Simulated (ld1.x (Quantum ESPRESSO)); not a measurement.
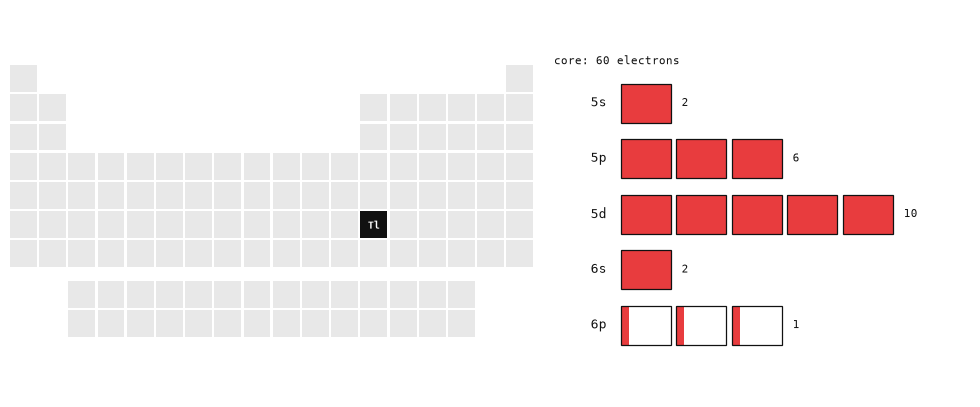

Left, the place of thallium in the periodic table; right, the valence shells of the reference configuration: a box for each of the 2l + 1 orbitals, shaded by the share of the shell that is filled, with the electron count at the right.

Pseudopotential generation for Tl (part 1 of 2)

Thallium (Tl, Z = 81), core [Kr] 4d10 4f14, reference valence 5s2 5p6 5d10 6s2 6p1, valence charge 21. Computed at this level: PAW potential, PBEsol, fully relativistic, made with ld1.x (Quantum ESPRESSO) 7.5.

## The input
```
 &input
   title='Tl', zed=81., rel=2, dft='PBESOL', iswitch=3,
   config='[Xe] 4f14 5d10 6s2 6p1', rel_dist='average',
   nld=5, rlderiv=2.50, eminld=-12.0, emaxld=5.0, deld=0.04
 /
 &inputp
   pseudotype=3, lpaw=.true., tm=.true., lloc=-2, rcloc=1.85,
   nlcc=.true., new_core_ps=.true., rcore=1.35,
   which_augfun='BESSEL', rmatch_augfun=1.30,
   file_pseudopw='Tl.UPF', file_wfcaegen='ae.wfc', file_wfcncgen='nc.wfc', file_beta='beta', file_chi='chi', file_wfcusgen='us.wfc'
 /
6
5S  1  0   2.00   0.00  1.30  1.55  0.0
6S  2  0   2.00   0.00  1.30  1.55  0.0
5P  2  1   6.00   0.00  1.30  1.60  0.0
6P  3  1   1.00   0.00  1.30  1.60  0.0
5D  3  2  10.00   0.00  1.80  2.30  0.0
5D  3  2   0.00   1.35  1.80  2.30  0.0
 &test
   configts(1)='5s2 5p6 5d10 6s2 6p1'
 /
```

## Input of the test run
```
 &input
   title='Tl', zed=81., rel=2, dft='PBESOL', iswitch=2,
   config='[Xe] 4f14 5d10 6s2 6p1', rel_dist='average'
 /
 &test
   file_pseudo='Tl.UPF', nconf=8,
   configts(1)='5s2 5p6 5d10 6s2 6p1',
   configts(2)='5s2 5p6 5d10 6s2 6p0',
   configts(3)='5s2 5p6 5d10 6s1 6p0',
   configts(4)='5s2 5p6 5d10 6s0 6p0',
   configts(5)='5s2 5p6 5d10 6s1 6p2',
   configts(6)='5s2 5p6 5d10 6s0 6p3',
   configts(7)='5s2 5p6 5d10 6s2 6p1.3',
   configts(8)='5s2 5p6 5d10 6s2 6p0.5'
 /
```

Run as:
```bash
ld1.x < Tl.in > Tl.out
```

## Output
```
     Program LD1 v.7.5
     --------------------------- All-electron run ----------------------------

     Tl
     dirac relativistic calculation

     atomic number is 81.00
     dft =PBESOL   lsd =0 sic =0 latt =0  beta=0.20 tr2=1.0E-14
     Exchange-correlation= PBESOL
                           (   1   4  10   8   0   0   0)
     mesh =1281 r(mesh) = 100.03807 a.u. xmin = -7.00 dx = 0.01250
     1 Ry =  13.60569312 eV, c = 137.03599908

     n l j   nl                  e(Ry)          e(Ha)          e(eV)
     Spin orbit split results
     1 0 0.5 1S 1( 2.00)     -6281.2604     -3140.6302    -85460.9018
     2 0 0.5 2S 1( 2.00)     -1117.4232      -558.7116    -15203.3173
     2 1 0.5 2P 1( 2.00)     -1072.5355      -536.2677    -14592.5888
     2 1 1.5 2P 1( 4.00)      -920.7691      -460.3845    -12527.7014
     3 0 0.5 3S 1( 2.00)      -266.6685      -133.3342     -3628.2092
     3 1 0.5 3P 1( 2.00)      -246.4552      -123.2276     -3353.1936
     3 1 1.5 3P 1( 4.00)      -212.7177      -106.3589     -2894.1721
     4 0 0.5 4S 1( 2.00)       -59.4854       -29.7427      -809.3403
     4 1 0.5 4P 1( 2.00)       -50.7856       -25.3928      -690.9735
     4 1 1.5 4P 1( 4.00)       -42.5761       -21.2881      -579.2776
     3 2 1.5 3D 1( 4.00)      -179.4089       -89.7044     -2440.9823
     3 2 2.5 3D 1( 6.00)      -172.2035       -86.1017     -2342.9477
     5 0 0.5 5S 1( 2.00)        -9.6024        -4.8012      -130.6470
     5 1 0.5 5P 1( 2.00)        -6.6808        -3.3404       -90.8969
     5 1 1.5 5P 1( 4.00)        -5.1887        -2.5944       -70.5964
     4 2 1.5 4D 1( 4.00)       -28.3922       -14.1961      -386.2949
     4 2 2.5 4D 1( 6.00)       -26.8608       -13.4304      -365.4604
     4 3 2.5 4F 1( 6.00)        -8.5443        -4.2721      -116.2509
     4 3 3.5 4F 1( 8.00)        -8.2062        -4.1031      -111.6512
     5 2 1.5 5D 1( 4.00)        -1.2328        -0.6164       -16.7732
     5 2 2.5 5D 1( 6.00)        -1.0710        -0.5355       -14.5720
     6 0 0.5 6S 1( 2.00)        -0.7034        -0.3517        -9.5707
     6 1 0.5 6P 1( 0.33)        -0.2322        -0.1161        -3.1587
     6 1 1.5 6P 1( 0.67)        -0.1537        -0.0769        -2.0914
     Averaged results
     1 0     1S 1( 2.00)     -6281.2604     -3140.6302    -85460.9018
     2 0     2S 1( 2.00)     -1117.4232      -558.7116    -15203.3173
     2 1     2P 1( 6.00)      -971.3579      -485.6789    -13215.9972
     3 0     3S 1( 2.00)      -266.6685      -133.3342     -3628.2092
     3 1     3P 1( 6.00)      -223.9635      -111.9818     -3047.1792
     4 0     4S 1( 2.00)       -59.4854       -29.7427      -809.3403
     4 1     4P 1( 6.00)       -45.3126       -22.6563      -616.5096
     3 2     3D 1(10.00)      -175.0856       -87.5428     -2382.1616
     5 0     5S 1( 2.00)        -9.6024        -4.8012      -130.6470
     5 1     5P 1( 6.00)        -5.6861        -2.8430       -77.3632
     4 2     4D 1(10.00)       -27.4734       -13.7367      -373.7942
     4 3     4F 1(14.00)        -8.3511        -4.1755      -113.6225
     5 2     5D 1(10.00)        -1.1357        -0.5679       -15.4524
     6 0     6S 1( 2.00)        -0.7034        -0.3517        -9.5707
     6 1     6P 1( 1.00)        -0.1799        -0.0899        -2.4472

     final scf error:  7.1E-15 reached in  38 iterations

     Etot =  -40566.713112 Ry,  -20283.356556 Ha, -551938.249617 eV

     Ekin =   47023.788269 Ry,   23511.894135 Ha,  639791.232672 eV
     Encl = -102541.097716 Ry,  -51270.548858 Ha,-1395142.708017 eV
     Eh   =   15703.345318 Ry,    7851.672659 Ha,  213654.897407 eV
     Exc  =    -752.748984 Ry,    -376.374492 Ha,  -10241.671679 eV

     normalization and overlap integrals

     s(1S/1S) =  1.000000  <r> =   0.0163  <r2> =    0.0004  r(max) =   0.0100
     s(2S/2S) =  1.000000  <r> =   0.0681  <r2> =    0.0055  r(max) =   0.0582
     s(2P/2P) =  1.000000  <r> =   0.0559  <r2> =    0.0039  r(max) =   0.0431
     s(2P/2P) =  1.000000  <r> =   0.0647  <r2> =    0.0051  r(max) =   0.0507
     s(3S/3S) =  1.000000  <r> =   0.1770  <r2> =    0.0360  r(max) =   0.1642
     s(3P/3P) =  1.000000  <r> =   0.1674  <r2> =    0.0327  r(max) =   0.1523
     s(3P/3P) =  1.000000  <r> =   0.1835  <r2> =    0.0391  r(max) =   0.1683
     s(4S/4S) =  1.000000  <r> =   0.3916  <r2> =    0.1732  r(max) =   0.3699
     s(4P/4P) =  1.000000  <r> =   0.3932  <r2> =    0.1761  r(max) =   0.3653
     s(4P/4P) =  1.000000  <r> =   0.4276  <r2> =    0.2079  r(max) =   0.3987
     s(3D/3D) =  1.000000  <r> =   0.1595  <r2> =    0.0299  r(max) =   0.1311
     s(3D/3D) =  1.000000  <r> =   0.1644  <r2> =    0.0316  r(max) =   0.1344
     s(5S/5S) =  1.000000  <r> =   0.8775  <r2> =    0.8636  r(max) =   0.8131
     s(5P/5P) =  1.000000  <r> =   0.9414  <r2> =    1.0007  r(max) =   0.8547
     s(5P/5P) =  1.000000  <r> =   1.0363  <r2> =    1.2139  r(max) =   0.9329
     s(4D/4D) =  1.000000  <r> =   0.4335  <r2> =    0.2172  r(max) =   0.3889
     s(4D/4D) =  1.000000  <r> =   0.4446  <r2> =    0.2283  r(max) =   0.3987
     s(4F/4F) =  1.000000  <r> =   0.4646  <r2> =    0.2595  r(max) =   0.3563
     s(4F/4F) =  1.000000  <r> =   0.4711  <r2> =    0.2668  r(max) =   0.3608
     s(5D/5D) =  1.000000  <r> =   1.3593  <r2> =    2.1718  r(max) =   1.0975
     s(5D/5D) =  1.000000  <r> =   1.4169  <r2> =    2.3685  r(max) =   1.1253
     s(6S/6S) =  1.000000  <r> =   2.4752  <r2> =    6.9987  r(max) =   2.0762
     s(6P/6P) =  1.000000  <r> =   3.3767  <r2> =   13.4624  r(max) =   2.6001
     s(6P/6P) =  1.000000  <r> =   3.9983  <r2> =   19.0195  r(max) =   3.0209

     ------------------------ End of All-electron run ------------------------

     --------------------- Generating PAW atomic setup --------------------

      Generating local potential from pseudized AE potential:
      Matching radius rcloc =   1.8500
      Enforcing V''(0)=0 (lloc=-2)

      Local pseudo, rcloc= 1.832 Estimated cut-off energy=     9.72 Ry

      Computing core charge for nlcc:

       r > 1.36 : true rho core
      Core charge pseudized with two Bessel functions
      Integrated core pseudo-charge :   1.95

     Fully relativistic calculation: |psi|^2

     Wfc 5S LC norm =  0.99933626 SC norm =  0.00066373 missing  0.00000000
     Speed at rcutus      0.834 a.u.,  v/c =  0.006085,  (v/c)^2 = -0.00003703

     Wfc 6S LC norm =  0.99991578 SC norm =  0.00008130 missing  0.00000292
     Speed at rcutus      1.022 a.u.,  v/c =  0.007459,  (v/c)^2 =  0.00005563

     Wfc 5P LC norm =  0.99942347 SC norm =  0.00057653 missing  0.00000000
     Speed at rcutus      0.687 a.u.,  v/c =  0.005013,  (v/c)^2 = -0.00002513

     Wfc 5P LC norm =  0.99951529 SC norm =  0.00048468 missing  0.00000003
     Speed at rcutus      0.656 a.u.,  v/c =  0.004783,  (v/c)^2 = -0.00002288

     Wfc 6P LC norm =  0.99995717 SC norm =  0.00004265 missing  0.00000019
     Speed at rcutus      0.653 a.u.,  v/c =  0.004764,  (v/c)^2 =  0.00002270

     Wfc 6P LC norm =  0.99997044 SC norm =  0.00002528 missing  0.00000427
     Speed at rcutus      0.407 a.u.,  v/c =  0.002971,  (v/c)^2 =  0.00000883

     Wfc 5D LC norm =  0.99971182 SC norm =  0.00028812 missing  0.00000006
     Speed at rcutus      0.143 a.u.,  v/c =  0.001043,  (v/c)^2 =  0.00000109

     Wfc 5D LC norm =  0.99973312 SC norm =  0.00026565 missing  0.00000123
     Speed at rcutus      0.224 a.u.,  v/c =  0.001634,  (v/c)^2 =  0.00000267
      Wfc-us  5S rcutus= 1.538  Estimated cut-off energy=    24.17 Ry
      Wfc-us  6S rcutus= 1.538  Estimated cut-off energy=    48.95 Ry
      Wfc-us  5P rcutus= 1.617  Estimated cut-off energy=    33.59 Ry
      Wfc-us  5P rcutus= 1.617  Estimated cut-off energy=    32.90 Ry
      Wfc-us  6P rcutus= 1.617  Estimated cut-off energy=    62.47 Ry
      Wfc-us  6P rcutus= 1.617  Estimated cut-off energy=    60.36 Ry
      Wfc-us  5D rcutus= 2.295  Estimated cut-off energy=    22.99 Ry
      Wfc-us  5D rcutus= 2.295  Estimated cut-off energy=    22.86 Ry
      Wfc-us  5D rcutus= 2.295  Estimated cut-off energy=    19.09 Ry
      Wfc-us  5D rcutus= 2.295  Estimated cut-off energy=    18.80 Ry

     Required augmentation: BESSEL   radius:    1.300000
     Suggested rho cutoff for augmentation:  58.08 Ry

     Estimated PAW energy =-1058.990446 Ryd

     The PAW screened D coefficients
    -4.80954    -0.25235     0.00000     0.00000     0.00000     0.00000
     0.00000     0.00000     0.00000     0.00000
    -0.25235    -0.88489     0.00000     0.00000     0.00000     0.00000
     0.00000     0.00000     0.00000     0.00000
     0.00000     0.00000    -6.58834     0.00000    -1.49448     0.00000
     0.00000     0.00000     0.00000     0.00000
     0.00000     0.00000     0.00000    -4.68538     0.00000    -0.98412
     0.00000     0.00000     0.00000     0.00000
     0.00000     0.00000    -1.49448     0.00000    -2.01903     0.00000
     0.00000     0.00000     0.00000     0.00000
     0.00000     0.00000     0.00000    -0.98412     0.00000    -0.71333
     0.00000     0.00000     0.00000     0.00000
     0.00000     0.00000     0.00000     0.00000     0.00000     0.00000
    -1.52093     0.00000    -0.29099     0.00000
     0.00000     0.00000     0.00000     0.00000     0.00000     0.00000
     0.00000    -1.35542     0.00000    -0.31032
     0.00000     0.00000     0.00000     0.00000     0.00000     0.00000
    -0.29099     0.00000     0.27904     0.00000
     0.00000     0.00000     0.00000     0.00000     0.00000     0.00000
     0.00000    -0.31032     0.00000     0.25126

     The PAW descreened D coefficients (US)
    -3.44276    -1.36864     0.00000     0.00000     0.00000     0.00000
     0.00000     0.00000     0.00000     0.00000
    -1.36864    -1.85217     0.00000     0.00000     0.00000     0.00000
     0.00000     0.00000     0.00000     0.00000
     0.00000     0.00000    -2.11770     0.00000    -2.63420     0.00000
     0.00000     0.00000     0.00000     0.00000
     0.00000     0.00000     0.00000    -2.35786     0.00000    -1.64913
     0.00000     0.00000     0.00000     0.00000
     0.00000     0.00000    -2.63420     0.00000    -3.28495     0.00000
     0.00000     0.00000     0.00000     0.00000
     0.00000     0.00000     0.00000    -1.64913     0.00000    -1.22982
     0.00000     0.00000     0.00000     0.00000
     0.00000     0.00000     0.00000     0.00000     0.00000     0.00000
     5.95397     0.00000     4.05312     0.00000
     0.00000     0.00000     0.00000     0.00000     0.00000     0.00000
     0.00000     5.45781     0.00000     4.06342
     0.00000     0.00000     0.00000     0.00000     0.00000     0.00000
     4.05312     0.00000     2.08330     0.00000
     0.00000     0.00000     0.00000     0.00000     0.00000     0.00000
     0.00000     4.06342     0.00000     2.34408

     ------------------- End of pseudopotential generation -------------------

     --------------------------- All-electron run ----------------------------

     Tl
     dirac relativistic calculation

     atomic number is 81.00
     dft = SLA  PW   PSX  PSC   lsd =0 sic =0 latt =0  beta=0.20 tr2=1.0E-14
     Exchange-correlation=  SLA  PW   PSX  PSC
                           (   1   4  10   8   0   0   0)
     mesh =1281 r(mesh) = 100.03807 a.u. xmin = -7.00 dx = 0.01250
     1 Ry =  13.60569312 eV, c = 137.03599908

     n l j   nl                  e(Ry)          e(Ha)          e(eV)
     Spin orbit split results
     1 0 0.5 1S 1( 2.00)     -6281.2604     -3140.6302    -85460.9018
     2 0 0.5 2S 1( 2.00)     -1117.4232      -558.7116    -15203.3173
     2 1 0.5 2P 1( 2.00)     -1072.5355      -536.2677    -14592.5888
     2 1 1.5 2P 1( 4.00)      -920.7691      -460.3845    -12527.7014
     3 0 0.5 3S 1( 2.00)      -266.6685      -133.3342     -3628.2092
     3 1 0.5 3P 1( 2.00)      -246.4552      -123.2276     -3353.1936
     3 1 1.5 3P 1( 4.00)      -212.7177      -106.3589     -2894.1721
     4 0 0.5 4S 1( 2.00)       -59.4854       -29.7427      -809.3403
     4 1 0.5 4P 1( 2.00)       -50.7856       -25.3928      -690.9735
     4 1 1.5 4P 1( 4.00)       -42.5761       -21.2881      -579.2776
     3 2 1.5 3D 1( 4.00)      -179.4089       -89.7044     -2440.9823
     3 2 2.5 3D 1( 6.00)      -172.2035       -86.1017     -2342.9477
     5 0 0.5 5S 1( 2.00)        -9.6024        -4.8012      -130.6470
     5 1 0.5 5P 1( 2.00)        -6.6808        -3.3404       -90.8969
     5 1 1.5 5P 1( 4.00)        -5.1887        -2.5944       -70.5964
     4 2 1.5 4D 1( 4.00)       -28.3922       -14.1961      -386.2949
     4 2 2.5 4D 1( 6.00)       -26.8608       -13.4304      -365.4604
     4 3 2.5 4F 1( 6.00)        -8.5443        -4.2721      -116.2509
     4 3 3.5 4F 1( 8.00)        -8.2062        -4.1031      -111.6512
     5 2 1.5 5D 1( 4.00)        -1.2328        -0.6164       -16.7732
     5 2 2.5 5D 1( 6.00)        -1.0710        -0.5355       -14.5720
     6 0 0.5 6S 1( 2.00)        -0.7034        -0.3517        -9.5707
     6 1 0.5 6P 1( 0.33)        -0.2322        -0.1161        -3.1587
     6 1 1.5 6P 1( 0.67)        -0.1537        -0.0769        -2.0914
     Averaged results
     1 0     1S 1( 2.00)     -6281.2604     -3140.6302    -85460.9018
     2 0     2S 1( 2.00)     -1117.4232      -558.7116    -15203.3173
     2 1     2P 1( 6.00)      -971.3579      -485.6789    -13215.9972
     3 0     3S 1( 2.00)      -266.6685      -133.3342     -3628.2092
     3 1     3P 1( 6.00)      -223.9635      -111.9818     -3047.1792
     4 0     4S 1( 2.00)       -59.4854       -29.7427      -809.3403
     4 1     4P 1( 6.00)       -45.3126       -22.6563      -616.5096
     3 2     3D 1(10.00)      -175.0856       -87.5428     -2382.1616
     5 0     5S 1( 2.00)        -9.6024        -4.8012      -130.6470
     5 1     5P 1( 6.00)        -5.6861        -2.8430       -77.3632
     4 2     4D 1(10.00)       -27.4734       -13.7367      -373.7942
     4 3     4F 1(14.00)        -8.3511        -4.1755      -113.6225
     5 2     5D 1(10.00)        -1.1357        -0.5679       -15.4524
     6 0     6S 1( 2.00)        -0.7034        -0.3517        -9.5707
     6 1     6P 1( 1.00)        -0.1799        -0.0899        -2.4472

     final scf error:  7.1E-15 reached in  38 iterations

     Etot =  -40566.713112 Ry,  -20283.356556 Ha, -551938.249617 eV

     Ekin =   47023.788269 Ry,   23511.894135 Ha,  639791.232672 eV
     Encl = -102541.097716 Ry,  -51270.548858 Ha,-1395142.708017 eV
     Eh   =   15703.345318 Ry,    7851.672659 Ha,  213654.897407 eV
     Exc  =    -752.748984 Ry,    -376.374492 Ha,  -10241.671679 eV

     normalization and overlap integrals

     s(1S/1S) =  1.000000  <r> =   0.0163  <r2> =    0.0004  r(max) =   0.0100
     s(2S/2S) =  1.000000  <r> =   0.0681  <r2> =    0.0055  r(max) =   0.0582
     s(2P/2P) =  1.000000  <r> =   0.0559  <r2> =    0.0039  r(max) =   0.0431
     s(2P/2P) =  1.000000  <r> =   0.0647  <r2> =    0.0051  r(max) =   0.0507
     s(3S/3S) =  1.000000  <r> =   0.1770  <r2> =    0.0360  r(max) =   0.1642
     s(3P/3P) =  1.000000  <r> =   0.1674  <r2> =    0.0327  r(max) =   0.1523
     s(3P/3P) =  1.000000  <r> =   0.1835  <r2> =    0.0391  r(max) =   0.1683
     s(4S/4S) =  1.000000  <r> =   0.3916  <r2> =    0.1732  r(max) =   0.3699
     s(4P/4P) =  1.000000  <r> =   0.3932  <r2> =    0.1761  r(max) =   0.3653
     s(4P/4P) =  1.000000  <r> =   0.4276  <r2> =    0.2079  r(max) =   0.3987
     s(3D/3D) =  1.000000  <r> =   0.1595  <r2> =    0.0299  r(max) =   0.1311
     s(3D/3D) =  1.000000  <r> =   0.1644  <r2> =    0.0316  r(max) =   0.1344
     s(5S/5S) =  1.000000  <r> =   0.8775  <r2> =    0.8636  r(max) =   0.8131
     s(5P/5P) =  1.000000  <r> =   0.9414  <r2> =    1.0007  r(max) =   0.8547
     s(5P/5P) =  1.000000  <r> =   1.0363  <r2> =    1.2139  r(max) =   0.9329
     s(4D/4D) =  1.000000  <r> =   0.4335  <r2> =    0.2172  r(max) =   0.3889
     s(4D/4D) =  1.000000  <r> =   0.4446  <r2> =    0.2283  r(max) =   0.3987
     s(4F/4F) =  1.000000  <r> =   0.4646  <r2> =    0.2595  r(max) =   0.3563
     s(4F/4F) =  1.000000  <r> =   0.4711  <r2> =    0.2668  r(max) =   0.3608
     s(5D/5D) =  1.000000  <r> =   1.3593  <r2> =    2.1718  r(max) =   1.0975
     s(5D/5D) =  1.000000  <r> =   1.4169  <r2> =    2.3685  r(max) =   1.1253
     s(6S/6S) =  1.000000  <r> =   2.4752  <r2> =    6.9987  r(max) =   2.0762
     s(6P/6P) =  1.000000  <r> =   3.3767  <r2> =   13.4624  r(max) =   2.6001
     s(6P/6P) =  1.000000  <r> =   3.9983  <r2> =   19.0195  r(max) =   3.0209

     ------------------------ End of All-electron run ------------------------

     Computing logarithmic derivative in   2.48885
     Message from routine run_pseudo:
     Warning: convergence not achieved
     Computing logarithmic derivative in   2.48885
     Computing the partial wave expansion
     R is outside the sphere for l=    0 j= 0.50
     R is outside the sphere for l=    0 j= 0.50
     R is outside the sphere for l=    1 j= 0.50
     R is outside the sphere for l=    1 j= 0.50
     R is outside the sphere for l=    1 j= 1.50
     R is outside the sphere for l=    1 j= 1.50
     R is outside the sphere for l=    2 j= 1.50
     R is outside the sphere for l=    2 j= 1.50
     R is outside the sphere for l=    2 j= 2.50
     R is outside the sphere for l=    2 j= 2.50

     ---------------------- Testing the pseudopotential ----------------------

     Tl
     dirac relativistic calculation

     atomic number is 81.00   valence charge is 21.00
     dft = SLA  PW   PSX  PSC   lsd =0 sic =0 latt =0  beta=0.20 tr2=1.0E-14
     mesh =1281 r(mesh) = 100.03807 xmin = -7.00 dx = 0.01250

     n l  j  nl             e AE (Ry)       e PS (Ry)    De AE-PS (Ry)
     1 0 0.5 5S   1( 2.00)       -9.60238       -9.60238        0.00000
     2 1 0.5 5P   1( 2.00)       -6.68080       -6.68080        0.00000
     2 1 1.5 5P   1( 4.00)       -5.18874       -5.18874        0.00000
     3 2 1.5 5D   1( 4.00)       -1.23281       -1.23281        0.00000
     3 2 2.5 5D   1( 6.00)       -1.07102       -1.07102        0.00000
     2 0 0.5 6S   1( 2.00)       -0.70343       -0.70344        0.00001
     3 1 0.5 6P   1( 0.33)       -0.23216       -0.23215       -0.00001
     3 1 1.5 6P   1( 0.67)       -0.15372       -0.15372       -0.00000

     eps = 6.6E-14  iter =201

     Etot =  -40566.713112 Ry,  -20283.356556 Ha, -551938.249617 eV
     Etotps = -1058.990432 Ry,    -529.495216 Ha,  -14408.298832 eV

     Ekin =     589.543695 Ry,     294.771847 Ha,    8021.150596 eV
     Encl =   -1186.544524 Ry,    -593.272262 Ha,  -16143.760667 eV
     Ehrt =     290.759394 Ry,     145.379697 Ha,    3955.983084 eV
     Ecxc =    -752.748996 Ry,    -376.374498 Ha,  -10241.671845 eV
     (Ecc =      -2.399800 Ry,      -1.199900 Ha,     -32.650936 eV)

     ---------------------- End of pseudopotential test ----------------------
```

## Output of the test run (extracts)
```
     ---------------------- Testing the pseudopotential ----------------------

     Tl
     dirac relativistic calculation

     atomic number is 81.00   valence charge is 21.00
     dft =SLA  PW   PSX  PSC   lsd =0 sic =0 latt =0  beta=0.20 tr2=1.0E-14
     mesh =1281 r(mesh) = 100.03807 xmin = -7.00 dx = 0.01250

     n l  j  nl             e AE (Ry)       e PS (Ry)    De AE-PS (Ry)
     1 0 0.5 5S   1( 2.00)       -9.60238       -9.60238        0.00000
     2 1 0.5 5P   1( 2.00)       -6.68080       -6.68080        0.00000
     2 1 1.5 5P   1( 4.00)       -5.18874       -5.18874        0.00000
     3 2 1.5 5D   1( 4.00)       -1.23281       -1.23281        0.00000
     3 2 2.5 5D   1( 6.00)       -1.07102       -1.07102        0.00000
     2 0 0.5 6S   1( 2.00)       -0.70343       -0.70344        0.00001
     3 1 0.5 6P   1( 0.33)       -0.23216       -0.23215       -0.00001
     3 1 1.5 6P   1( 0.67)       -0.15372       -0.15372       -0.00000

     eps = 9.4E-15  iter = 11

     Etot =  -40566.713112 Ry,  -20283.356556 Ha, -551938.249616 eV
     Etotps = -1058.990431 Ry,    -529.495216 Ha,  -14408.298827 eV

     Ekin =     589.543696 Ry,     294.771848 Ha,    8021.150611 eV
     Encl =   -1186.544524 Ry,    -593.272262 Ha,  -16143.760676 eV
     Ehrt =     290.759394 Ry,     145.379697 Ha,    3955.983084 eV
     Ecxc =    -752.748997 Ry,    -376.374498 Ha,  -10241.671845 eV
     (Ecc =      -2.399800 Ry,      -1.199900 Ha,     -32.650936 eV)

     ---------------------- End of pseudopotential test ----------------------
```

(Continued in part 2.) Outcome of the run: generated.

Run time: the run behind this took 5.2 s of wall time on one thread (processor not recorded).
